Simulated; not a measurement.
# NaCoCl3 in a distorted perovskite structure: Coulomb interactions for a low-energy model

How strongly does the rest of the crystal screen the Co shell of NaCoCl3 in a distorted perovskite structure?

Program: an electronic-structure code. Level of theory: LDA, without spin polarisation; plane waves, no spin–orbit coupling. Results are calculated unless marked as measured.

In doubt: warnings of the run leave room for a lower electronic state (in some of the runs), so energies may not be the lowest and differences between runs may mislead.

## 1. The starting structure

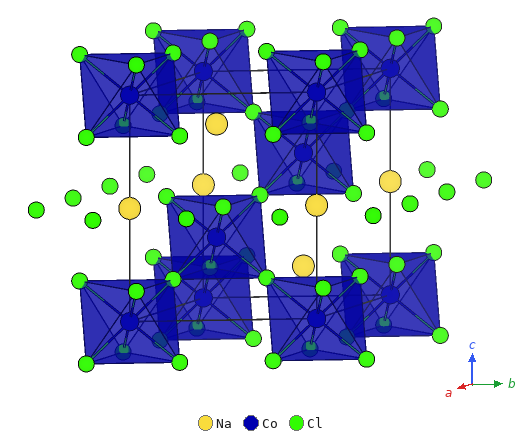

The cell as given, slightly off an axis (sodium yellow, cobalt blue, chlorine green). This picture shows the conventional cell, with its axes. Some periodic images of atoms are drawn too.

As a file:

```cif
data_structure
_symmetry_space_group_name_H-M 'P 1'
_symmetry_Int_Tables_number 1
_cell_length_a 4.8957
_cell_length_b 4.8957
_cell_length_c 4.8957
_cell_angle_alpha 89.665
_cell_angle_beta 89.665
_cell_angle_gamma 90.335
_cell_volume 117.34
loop_
_atom_site_label
_atom_site_type_symbol
_atom_site_fract_x
_atom_site_fract_y
_atom_site_fract_z
_atom_site_occupancy
Na1 Na 0.50000 0.50000 0.50000 1
Co2 Co 0.00000 0.00000 0.00000 1
Cl3 Cl 0.50000 0.00000 0.00000 1
Cl4 Cl 0.00000 0.50000 0.00000 1
Cl5 Cl 0.00000 0.00000 0.50000 1
```

This cell was built for the study (perovskite prototype, lattice guessed from radii), not taken from an experiment; the compound need not form in this structure.

The cell was relaxed beforehand under PBE with U = 2.27 eV on Co d, ortho-atomic projectors, from parallel moments.

## 2. The self-consistent run

Constrained RPA removes the screening that the model will treat itself, so the target bands must be set apart from the rest. This run gives the bands on the mesh of the screening.

input.yaml

```yaml
crystal:
  lattice:
    - [4.895682876, -0.01431749, 0.01431749]
    - [-0.01431749, 4.895682876, 0.01431749]
    - [0.01431749, 0.01431749, 4.895682876]
  atoms:
    - { symbol: Na, position: [0.5, 0.5, 0.5] }
    - { symbol: Co, position: [0.0, 0.0, 0.0] }
    - { symbol: Cl, position: [0.5, 0.0, 0.0] }
    - { symbol: Cl, position: [0.0, 0.5, 0.0] }
    - { symbol: Cl, position: [0.0, 0.0, 0.5] }
kpoints:
  mp_grid: { grid: [4, 4, 4] }
hamiltonian:
  xc: lda
scf:
  occupations: { method: fermi_dirac, width: 0.1 }
  n_extra_bands: 16
output:
  eigenvalues: true
  hubbard:
    sites: [{ species: Co, l: d }, { species: Cl, l: p }]
    band_weights: true
  write_density: true
  write_potential: true
  elf: true
  volumetric_format: npy
magnetization:
  spin_polarized: false
```

Started as:

```
$ dft run input.yaml --threads 4 --pin off --max-ram 8192MiB --backend cpu --events-out ev --progress --plain --runs-dir out
```

Numbers of over 12 decimals in the logs are rounded to 6 here.

What it wrote:

```text
scf.n_extra_bands = 16 over 24 filled bands (N_el = 47.0): the run solves 40 bands
Engine: dft, aarch64-unknown-linux-gnu
Pseudopotentials: kind: paw
Pseudopotential: Na, paw, valence charge 9, recommended cutoff 420 eV (normal), Na.paw
Pseudopotential: Co, paw, valence charge 17, recommended cutoff 420 eV (normal), Co.paw
Pseudopotential: Cl, paw, valence charge 7, recommended cutoff 420 eV (normal), Cl.paw
Functional definition: SPW92
  exchange = slater_x
  correlation = pw_c
Crystal: 5 atoms, lattice volume = 117.335 Å³
Basis set: ecut = 420 eV, 2319 PW (Γ)
Bands: 40, of which v1, the nominal top of the filled ones, is band 24 counted from 1 (23 counted from 0)
Symmetry: 12 space group operations
Space group: R-3m (ITA 166), of the structure as read, at distance tolerance 4.9e-5 Å
k-points: 13 of 64
Non-local potential: Na, projectors of the file, l = 0: 3, l = 1: 2, l = 2: 1
Non-local potential: Co, projectors of the file, l = 0: 3, l = 1: 2, l = 2: 3, l = 3: 1
Non-local potential: Cl, projectors of the file, l = 0: 2, l = 1: 2, l = 2: 2
PAW form: soft (Blöchl's): semilocal exchange-correlation on the pseudo side does not see the compensation charge
PAW frozen core: Na, regenerated for the run's functional, and the local potential with it (the file was generated under x = pbe(κ = 0.804, μ = 0.219515), c = pbe(β = 0.066725))
PAW frozen core: Co, regenerated for the run's functional, and the local potential with it (the file was generated under x = pbe(κ = 0.804, μ = 0.219515), c = pbe(β = 0.066725))
PAW frozen core: Cl, regenerated for the run's functional, and the local potential with it (the file was generated under x = pbe(κ = 0.804, μ = 0.219515), c = pbe(β = 0.066725))
PAW one-centre angular grid: Na, 110 points (default); XC on 64 Gauss nodes
PAW one-centre angular grid: Co, 590 points (default); XC on 64 Gauss nodes
PAW one-centre angular grid: Cl, 110 points (default); XC on 64 Gauss nodes
Initial density: superposition of atomic densities (neutral atoms: chi_scale 0, normalization atom), corrected by the library's trained network
Initial wavefunctions: pseudopotential atomic-orbital guess
Functional: x = slater, c = lda
SCF iter   1: F=—  HF=-9665.289578 eV  |F-HF|=—  |Δ(HF+E_count)|=         —  Δρ=8.11e-3  dr2=7.81e-2  ethr=1.77e-3  ⟨swp⟩=5.1  Hψ=2159  notcnv=0  defer=84
preconditioner: auto → LDOS  [insulator: Δε(μ)=0.325 eV  Ē_g=12.955 eV  σ=0.100 eV  W_gap=0.52  n_scr=26 (ndim 8)  ℏωp=19.1 eV  f_vac=0.148  D(μ)=4.74/eV (n_scr^D=32)  ε∞_Penn≈3.2  β→1.0]
SCF iter   2: F=—  HF=-9665.273667 eV  |F-HF|=—  |Δ(HF+E_count)|=   1.59e-2  Δρ=5.77e-3  dr2=2.21e-2  ethr=1.66e-4  ⟨swp⟩=2.0  Hψ=978  notcnv=0  defer=106
SCF iter   3: F=—  HF=-9665.265152 eV  |F-HF|=—  |Δ(HF+E_count)|=   8.52e-3  Δρ=1.79e-3  dr2=1.75e-3  ethr=4.70e-5  ⟨swp⟩=2.0  Hψ=750  notcnv=0  defer=106
SCF iter   4: F=—  HF=-9665.264600 eV  |F-HF|=—  |Δ(HF+E_count)|=   5.52e-4  Δρ=2.50e-4  dr2=4.33e-5  ethr=3.73e-6  ⟨swp⟩=2.0  Hψ=708  notcnv=0  defer=106
SCF iter   5: F=—  HF=-9665.264596 eV  |F-HF|=—  |Δ(HF+E_count)|=   4.02e-6  Δρ=2.41e-4  dr2=1.61e-5  ethr=9.22e-8  ⟨swp⟩=2.0  Hψ=667  notcnv=0  defer=106
SCF iter   6: F=—  HF=-9665.264592 eV  |F-HF|=—  |Δ(HF+E_count)|=   4.02e-6  Δρ=5.91e-5  dr2=1.97e-6  ethr=3.42e-8  ⟨swp⟩=1.0  Hψ=411  notcnv=0  defer=106
SCF iter   7: F=—  HF=-9665.264591 eV  |F-HF|=—  |Δ(HF+E_count)|=   1.44e-7  Δρ=2.66e-5  dr2=5.78e-7  ethr=4.20e-9  ⟨swp⟩=1.0  Hψ=411  notcnv=0  defer=106
SCF iter   8: F=—  HF=-9665.264591 eV  |F-HF|=—  |Δ(HF+E_count)|=   1.90e-8  Δρ=1.34e-5  dr2=1.66e-7  ethr=1.23e-9  ⟨swp⟩=1.0  Hψ=411  notcnv=0  defer=106
SCF iter   9: F=-9665.264591 eV  HF=-9665.264591 eV  |F-HF|=1.22e-8  |Δ(HF+E_count)|=   1.88e-8  Δρ=3.86e-6  dr2=1.45e-8  ethr=2.13e-10  ⟨swp⟩=9.4  Hψ=2202  notcnv=0
SCF 1 converged in 9 iterations: F = -9665.264591 eV  dr2 = 1.45e-8
[...]
SCF converged after 9 iterations
Free energy (F): -9665.264591 eV
Harris-Foulkes:  -9665.264591 eV  (|F-HF|=1.22e-8)
Internal energy: -9665.089488 eV  (E = F + TS)
E sigma→0 (E₀):  -9665.177040 eV
Entropy (-TS):   -0.175104 eV (-35.021 meV/atom)
Fermi energy:    3.558845 eV
--- Per-component energies (eV) ---
  E_band       = -757.388491
  E_kinetic    = 1045.371533
  E_local      = -6880.965035  (includes V_loc(G=0)·N_el)
  E_nonlocal   = 676.330586
  E_hartree    = 2770.459360
  E_xc         = -506.752734
  E_vxc        = -609.771022  (∫ρ·V_xc dr)
  E_paw        = -3576.044831  (= ΣΔE_a)
  E_vpaw       = -529.284022  (= ΣTr[D̂ρ^β])
  E_aug_tail   = 0.000322  (compensation charges beyond the density's cutoff)
  E_ewald      = -3194.619303
  E_core_change = 1.130616  (= ΣΔE_core)
  E_smearing   = -0.175104  (= −TS)
  E_closure    = -0.000000  (closes the sum)
  Σ components = -9665.264591   (vs F -9665.264591, Δ=0.00e0)
--- Band table (eV; the first three rows and the last of 13) ---
  k-point 0: bands = [... 20 lower, 2.7538, 2.7538, 2.7575, 2.8506, 2.8506, 6.1591, 6.2863, 10.1621, ... 12 higher]
  k-point 1: bands = [... 20 lower, 2.7594, 2.8513, 3.1141, 3.1153, 3.3332, 6.8712, 7.3728, 9.8357, ... 12 higher]
  k-point 2: bands = [... 20 lower, 2.7637, 2.8520, 3.3618, 3.3626, 3.5431, 8.2145, 8.6675, 9.1039, ... 12 higher]
  k-point 12: bands = [... 20 lower, 3.4477, 3.4477, 3.4499, 5.0404, 5.0404, 7.0351, 9.5214, 9.5749, ... 12 higher]
--- Occupation matrices: 4 shells (Löwdin-built; ε = 2.00e-2, provisional) ---
  Co1 d_3D: site group D3d (-3m)
  Co1 d_3D -      Tr n = 3.8837  λ = 0.555 0.555 0.924 0.925 0.925  [2× z2 0.50 (Eg 1.00) Eg(1.00) | 3× xz 0.33 (T2g 1.00) Eg(0.67)]
  Cl2 p_3P: site group C2h (2/m)
  Cl2 p_3P -      Tr n = 2.7466  λ = 0.806 0.970 0.971  [x 1.00 Bu(1.00) | 2× z 0.50 Au(0.50)]
  Cl3 p_3P: site group C2h (2/m)
  Cl3 p_3P -      Tr n = 2.7466  λ = 0.806 0.970 0.971  [y 1.00 Bu(1.00) | 2× z 0.50 Au(0.50)]
  Cl4 p_3P: site group C2h (2/m)
  Cl4 p_3P -      Tr n = 2.7466  λ = 0.806 0.970 0.971  [z 1.00 Bu(1.00) | 2× x 0.50 Au(0.50)]
  Tr n, λ and their labels are of the run-group-symmetrised matrices; stabiliser: 24 of 24 elements of G0×{1,Θ} (closed), max defect 2.8e-15 at τ = 4.2e-3
```

Elapsed: 1.1 s, on 4 threads of Arm Neoverse V2, shared host; peak memory 0.42 GiB; 3.7 s of CPU time.

Groups of bands that stay apart from their neighbours at every point of the mesh, lie near the Fermi energy and have the count of the wanted orbitals are tried as targets.

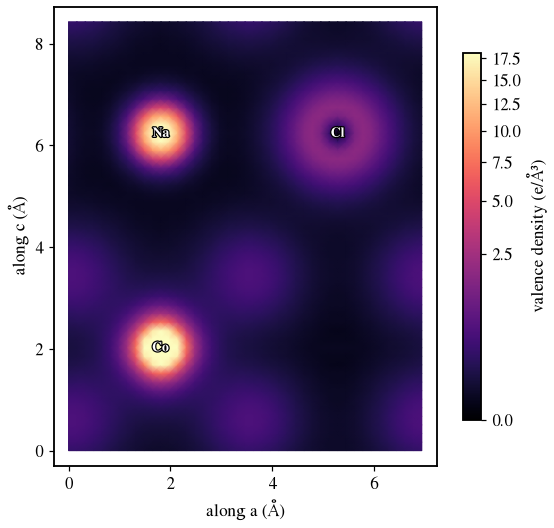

Valence density in the ac plane of the conventional cell at fractional y = 0.000, with atoms of Na and Co and Cl within 0.2 Å of it. It is the smooth field of the valence electrons, not physical close to the nuclei. The map starts off the cell's origin, so that atoms lie inside it. The colour scale is stretched toward low values.

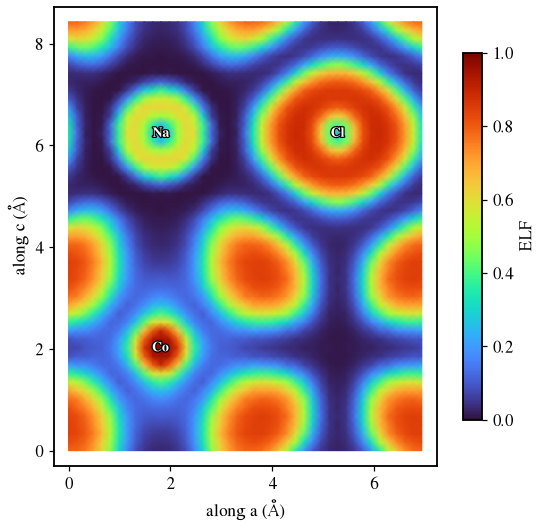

ELF in the ac plane of the conventional cell at fractional y = 0.000, with atoms of Na and Co and Cl within 0.2 Å of it. It is the smooth field of the valence electrons, not physical close to the nuclei. The map starts off the cell's origin, so that atoms lie inside it.

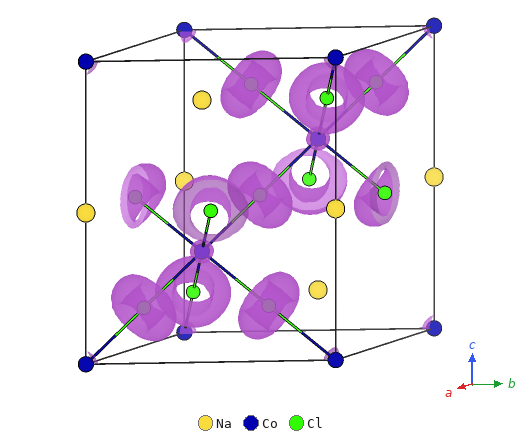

Surface of ELF = 0.85. Bonds to atoms that aren't drawn are left out.

## 3. Target: d shell, bands v4 to c1 (loose bound)

The whole shell is the model, so no transition inside it screens. The screening is solved for all empty bands at once, to a loose bound.

input.yaml: that of step 2 with these lines changed.

```diff
@@ -20,9 +20,7 @@
   eigenvalues: true
-  hubbard:
-    sites: [{ species: Co, l: d }, { species: Cl, l: p }]
-    band_weights: true
-  write_density: true
-  write_potential: true
-  elf: true
-  volumetric_format: npy
+  crpa:
+    kmesh: [4, 4, 4]
+    target_bands: [v4, c1]
+    projections: [{ species: Co, l: d }]
+    accuracy: low
 magnetization:
```

What it wrote:

```text
[...]
Crystal: 5 atoms, lattice volume = 117.335 Å³
Basis set: ecut = 420 eV, 2319 PW (Γ)
Bands: 40, of which v1, the nominal top of the filled ones, is band 24 counted from 1 (23 counted from 0)
Symmetry: 12 space group operations
[...]
k-points: 13 of 64
[...]
SCF iter   1: F=—  HF=-9665.289578 eV  |F-HF|=—  |Δ(HF+E_count)|=         —  Δρ=8.11e-3  dr2=7.81e-2  ethr=1.77e-3  ⟨swp⟩=5.1  Hψ=2159  notcnv=0  defer=84
[...]
SCF iter   9: F=-9665.264591 eV  HF=-9665.264591 eV  |F-HF|=1.22e-8  |Δ(HF+E_count)|=   1.88e-8  Δρ=3.86e-6  dr2=1.45e-8  ethr=2.13e-10  ⟨swp⟩=9.4  Hψ=2198  notcnv=0
SCF 1 converged in 9 iterations: F = -9665.264591 eV  dr2 = 1.45e-8
[...]
NSCF: frozen V_eff on 13 k-points
[...]
cRPA screening: q 1/64
cRPA screening: q 2/64
cRPA screening: q 8/64 (q-point 3)
cRPA screening: q 11/64 (q-point 6)
cRPA screening: q 17/64 (q-point 7)
cRPA screening: q 29/64 (q-point 8)
cRPA screening: q 35/64 (q-point 11)
cRPA screening: q 38/64 (q-point 22)
cRPA screening: q 44/64 (q-point 23)
cRPA screening: q 50/64 (q-point 24)
cRPA screening: q 52/64 (q-point 26)
cRPA screening: q 58/64 (q-point 27)
cRPA screening: q 64/64 (q-point 43)
SCF converged after 9 iterations
Free energy (F): -9665.264591 eV
[...]
Internal energy: -9665.089488 eV  (E = F + TS)
E sigma→0 (E₀):  -9665.177040 eV
Entropy (-TS):   -0.175104 eV (-35.021 meV/atom)
Fermi energy:    3.558845 eV
[...]
--- Band table (eV; the first three rows and the last of 13) ---
  k-point 0: bands = [... 20 lower, 2.7538, 2.7538, 2.7575, 2.8506, 2.8506, 6.1591, 6.2863, 10.1621, ... 12 higher]
  k-point 1: bands = [... 20 lower, 2.7594, 2.8513, 3.1141, 3.1153, 3.3332, 6.8712, 7.3728, 9.8357, ... 12 higher]
  k-point 2: bands = [... 20 lower, 2.7637, 2.8520, 3.3618, 3.3626, 3.5431, 8.2145, 8.6675, 9.1039, ... 12 higher]
  k-point 12: bands = [... 20 lower, 3.4477, 3.4477, 3.4499, 5.0404, 5.0404, 7.0351, 9.5214, 9.5749, ... 12 higher]
--- cRPA (band scheme, projected local orbitals): target bands 21..25 (1-based), 5 Wannier function(s), 4×4×4 mesh, 50 bands' worth read of 55 solved, ecut_chi 136.0 eV, v(q+G=0) probe_charge, pair densities all_electron ---
  bands read: the sum over 50 bands ends inside a degenerate multiplet in 3 slots, whose members it reads at an even weight; the widest, k=23: bands 50 to 51 (counted from 1) at 1/2 each
  χ-basis size per q: N_G = 418..437
  window electrons = 7.0000, filled by tetrahedron_uncorrected; constrained ε̄⁻¹(q = 0, 0) head = 0.299210; min gauge Gram eig = 0.6058
  Kanamori averages over each shell's own Wannier functions (sites counted from 0, functions from 1):
    Site 1, 3D, 5 of 5 d orbitals (Wannier functions 1, 2, 3, 4, 5; wannier90's mr 1, 2, 3, 4, 5):
      screened: U = 4.4573 eV, U' = 3.4227 eV, J = 0.5128 eV
      screened d-shell averages: U_bar = F0 = 3.6296 eV, J_bar = 0.7197 eV
      screened, to within: U = 6.6e-2 eV, U' = 6.6e-2 eV, J = 7.1e-3 eV
      screened d-shell averages, to within: U_bar = 5.5e-2 eV, J_bar = 9.9e-3 eV
      bare: V = 19.6020 eV, V' = 18.2483 eV, J = 0.6448 eV
      bare d-shell averages: V_bar = F0 = 18.5191 eV, J_bar = 0.9156 eV
  Hermiticity witness max|P − P†| over intra, direct and exchange elements: 1.24e-14 eV (screened), 3.55e-15 eV (bare)
  Reality witness max|Im| over intra, direct and exchange elements: 8.41e-19 eV (screened), 2.17e-18 eV (bare)
```

Wall time 2.3 min (4 threads); peak memory 0.7 GiB; 8.8 min of CPU time.

On average 83 % of these bands' weight lies on the d shell and 15 % on ligand p.

crpa.toml:

```text
format = "dft-crpa/5"
scheme = "band"
gauge = "projected_orbitals"
pair_densities = "all_electron"
channels = "unpolarised"
target_bands = [21, 25] # 1-based inclusive; [v4, c1]
n_wann = 5
kmesh = [4, 4, 4]
coulomb_singularity = "probe_charge" # how the value at q + G = 0 is made
n_bands = 50 # of the sum over states
n_bands_solved = 55 # n_bands and the guard bands above it
multiplets_cut = [{ ik = 23, bands_in_whole_multiplets = 49, multiplet_ends_at = 51 }, { ik = 42, bands_in_whole_multiplets = 49, multiplet_ends_at = 51 }, { ik = 61, bands_in_whole_multiplets = 49, multiplet_ends_at = 51 }] # where n_bands ends inside a multiplet, whose members the sum reads at an even weight
ecut_chi_ev = 136.0 # of the sum over states
n_g_chi_min = 418 # of the sum over states
n_g_chi_max = 437 # of the sum over states
occupation_method = "tetrahedron_uncorrected" # the fill of the pass's bands
window_electrons = 6.999999999999998
eps_inv_head = 0.2992099019415122 # over all bands where the run has bounds, under no bound itself
head_ev = 0.6242605892255814 # what the value at q + G = 0 adds to the screened u_ev, u_prime_ev and u_bar_ev
gauge_min_gram_eig = 0.6058439977425143
accuracy = "low"
bounded_pairs = "on_site"
relative_bound_asked = 0.05 # of a bounded pair's interaction with itself less a negative term about q + G = 0
relative_bound = 0.02334917126965624 # the widest that a transfer ended at; inf where a lower bound tells none
atom_cut_share = 0.014874774321234279 # the most of relative_bound that the cut of the atoms' weakest response takes off q + G = 0
n_iterations_per_q = [2, 2, 2, 2, 2, 2, 2, 2, 2, 2, 2, 2, 2, 2, 2, 2, 2, 2, 2, 2, 2, 2, 2, 2, 2, 2, 2, 2, 2, 2, 2, 2, 2, 2, 2, 2, 2, 2, 2, 2, 2, 2, 2, 2, 2, 2, 2, 2, 2, 2, 2, 2, 2, 2, 2, 2, 2, 2, 2, 2, 2, 2, 2, 2] # Sternheimer iterations of each transfer, or of the one that it is turned from
solved_q = [0, 1, 2, 5, 6, 7, 10, 21, 22, 23, 25, 26, 42] # counted from 0 in that order: the transfers that were solved themselves
n_responses = 430 # of points of the mesh and spins, over the transfers in solved_q
omitted_band_gap_ev = 16.43478310588716 # the levels above the bands read over the highest of their spin channel that holds electrons, at the least
largest_band_residual_ev = 4.507808631191771e-6
dielectric_floor = 0.941912462101054 # under the dielectric matrices' eigenvalues off q + G = 0

[[shells]]
site = 1 # counted from 0, as a deck's `site` is
l = "d"
label = "3D" # of the pseudo-atomic shell
wannier_functions = [1, 2, 3, 4, 5] # counted from 1, as the tensor files' indices are
mr = [1, 2, 3, 4, 5] # each function's real harmonic by wannier90's number, 1 to 2l+1, in the order of wannier_functions

[shells.screened]
u_ev = 4.4572607038036
u_prime_ev = 3.4227448396508615
j_ev = 0.5128000571608893
u_bar_ev = 3.6296480124814097
j_bar_ev = 0.719703229991437

[shells.screened_half_width]
u_ev = 0.06554562481731288
u_prime_ev = 0.06541082743398471
j_ev = 0.007022697543258643
u_bar_ev = 0.05436071242598624
j_bar_ev = 0.009818925641090303

[shells.bare]
v_ev = 19.602032349732344
v_prime_ev = 18.24833313233352
j_ev = 0.6448351198129225
v_bar_ev = 18.519072975813284
j_bar_ev = 0.9155749632926872
```

```csv
shell,U (eV),U′ (eV),J (eV),bare U (eV),bare J (eV)
Co2 d,4.46,3.42,0.51,19.60,0.64
```

## 4. Target: d shell, bands v4 to c1 (sum over bands, screening cutoff 100 eV, 60 empty bands)

The whole shell is the model, so no transition inside it screens. The screening is summed over a limited number of empty bands, which is cheaper and leaves a tail out.

input.yaml: that of step 3 with these lines changed.

```diff
@@ -24,3 +24,5 @@
     projections: [{ species: Co, l: d }]
-    accuracy: low
+    accuracy: sum_over_states
+    n_empty_bands: 60
+    ecut_chi: 100
 magnetization:
```

What it wrote:

```text
[...]
Crystal: 5 atoms, lattice volume = 117.335 Å³
Basis set: ecut = 420 eV, 2319 PW (Γ)
Bands: 40, of which v1, the nominal top of the filled ones, is band 24 counted from 1 (23 counted from 0)
Symmetry: 12 space group operations
[...]
k-points: 13 of 64
[...]
χ-basis size per q: N_G = 251..280
[...]
U and J over all bands: no bound (output.crpa.accuracy: sum_over_states); those below are of the sums over the bands read on the sphere of ecut_chi, with what the atoms add
[...]
screened: U = 4.7179 eV, U' = 3.5770 eV, J = 0.5558 eV
      screened d-shell averages: U_bar = F0 = 3.8052 eV, J_bar = 0.7840 eV
      bare: V = 19.6020 eV, V' = 18.2483 eV, J = 0.6448 eV
      bare d-shell averages: V_bar = F0 = 18.5191 eV, J_bar = 0.9156 eV
[...]
[key lines of the parts left out:]
SCF converged after 9 iterations
Free energy (F): -9665.264591 eV
Fermi energy:    3.558845 eV
```

It took 17 s on 4 threads; peak memory 0.66 GiB.

On average 83 % of these bands' weight lies on the d shell and 15 % on ligand p.

crpa.toml:

```text
format = "dft-crpa/5"
scheme = "band"
gauge = "projected_orbitals"
pair_densities = "all_electron"
channels = "unpolarised"
target_bands = [21, 25] # 1-based inclusive; [v4, c1]
n_wann = 5
kmesh = [4, 4, 4]
coulomb_singularity = "probe_charge" # how the value at q + G = 0 is made
n_bands = 84 # of the sum over states
n_bands_solved = 89 # n_bands and the guard bands above it
multiplets_cut = [] # where n_bands ends inside a multiplet, whose members the sum reads at an even weight
ecut_chi_ev = 100.0 # of the sum over states
n_g_chi_min = 251 # of the sum over states
n_g_chi_max = 280 # of the sum over states
occupation_method = "tetrahedron_uncorrected" # the fill of the pass's bands
window_electrons = 6.999999999999999
eps_inv_head = 0.30170916141943516 # over all bands where the run has bounds, under no bound itself
head_ev = 0.6294749948408996 # what the value at q + G = 0 adds to the screened u_ev, u_prime_ev and u_bar_ev
gauge_min_gram_eig = 0.6058439977695339
accuracy = "sum_over_states" # no bound

[[shells]]
site = 1 # counted from 0, as a deck's `site` is
l = "d"
label = "3D" # of the pseudo-atomic shell
wannier_functions = [1, 2, 3, 4, 5] # counted from 1, as the tensor files' indices are
mr = [1, 2, 3, 4, 5] # each function's real harmonic by wannier90's number, 1 to 2l+1, in the order of wannier_functions

[shells.screened]
u_ev = 4.717850407208997
u_prime_ev = 3.577002088507021
j_ev = 0.5557982039838001
u_bar_ev = 3.8051717522474164
j_bar_ev = 0.7839678677241952

[shells.bare]
v_ev = 19.602032349859893
v_prime_ev = 18.24833313214129
j_ev = 0.6448351197282024
v_bar_ev = 18.519072975685013
j_bar_ev = 0.915574963271923
```

```csv
shell,U (eV),U′ (eV),J (eV),bare U (eV),bare J (eV)
Co2 d,4.72,3.58,0.56,19.60,0.64
```

(Part 1 of 2 ends here.)

[Logs and program files are shortened in this print: banners, set-up blocks, solver, clock and traceback lines can be left out without a mark of their own.]

[Logs are printed without paths, hosts, clocks, repeated set-up lines and the standing remarks that a program may print on its own settings, such as how far it seeks lower states.]

[Hosts, paths, dates, database ids (printed as entryN), source tags and the programs' standing remarks are cut or masked in the printed files.]

[Where a cell is said to come from a database of computed structures, the database is the Materials Project.]
